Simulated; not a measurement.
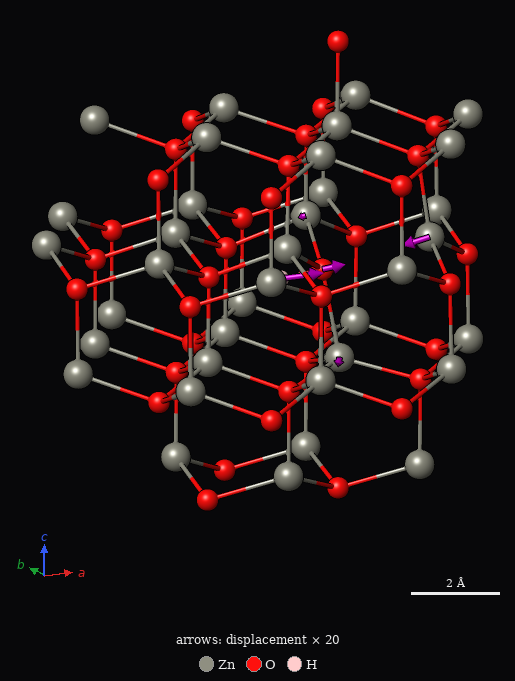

This is a relaxation of a defect cell of composition Zn₄₈O₄₈H (cell charge +1). The starting structure is drawn; purple arrows show the displacements, 20 times their true length.

The picture is a ball-and-stick view of the atoms within 5.8 Å of the atom that moves most (axes of the cell of the calculation), seen slightly off an axis.

Method: DFT, HSE06, PAW, plane waves. (plane-wave cutoff 420 eV; k-point mesh 1 × 1 × 1; mesh shifted by (0.25, 0.25, 0.25); no spin polarisation; atoms relaxed in a fixed cell; force threshold 0.03 eV/Å; at most 80 steps)

Question: Atoms of which element are displaced furthest, and by how much?

Answer: Hydrogen: up to 0.051 Å, against 0.035 Å for zinc.

Question: What happened in the run?

Answer: The energy falls by 15.3 meV per cell of the calculation in 3 geometry steps. The largest force component goes from 0.72 to 0.028 eV/Å. The H atom moves most: 0.051 Å roughly along [2 −1 0]. By element the largest moves are H 0.051 Å, Zn 0.035 Å, O 0.029 Å. The cell stays as it was. Near-neighbour distances that change, for instance: H–O 0.994 → 0.973 Å, O–Zn 2.089 → 2.102 Å, O–Zn 1.976 → 1.968 Å, O–Zn 2.103 → 2.109 Å. Cost: 93 s on 1 × NVIDIA GB300 Max-Q with 8 threads of Arm Neoverse-V2, peak memory 5.2 GiB.

Limits of the set-up: the cell is charged, on a uniform background, and energies carry no finite-size correction.
